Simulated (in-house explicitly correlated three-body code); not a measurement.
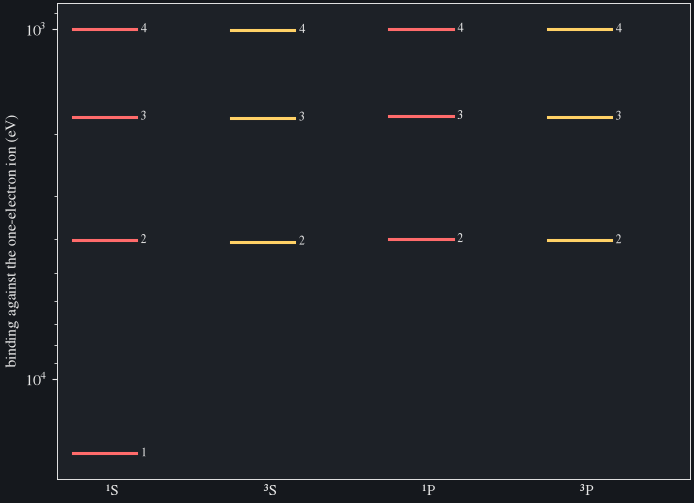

Two electrons around a point charge Z = 35.283. Computed variationally in 260 exponentially correlated functions with an in-house code, non-relativistic, converged to about 10⁻⁸ of the energy. The plot shows the bound S and P states that converged, by term and principal number n, on a logarithmic scale of binding.

How do singlets and triplets lie?

Answer. The ground state is bound by 16.34 keV. The n = 2 states drawn run, from the deepest, 2 ³S (4055 eV), 2 ³P (4020 eV), 2 ¹S (4015 eV), 2 ¹P (3989 eV). Exchange puts 2 ³S below 2 ¹S by 40.3 eV and 2 ³P below 2 ¹P by 30.5 eV. Quantum defects n − (Z − 1)/√(2 E(binding)): 2 ³S 0.014, 2 ³P 0.005, 2 ¹S 0.004, 2 ¹P −0.002.

Run time: the run behind this took 68 s on one thread of Arm Neoverse N1. The host was shared, so the time is rough.
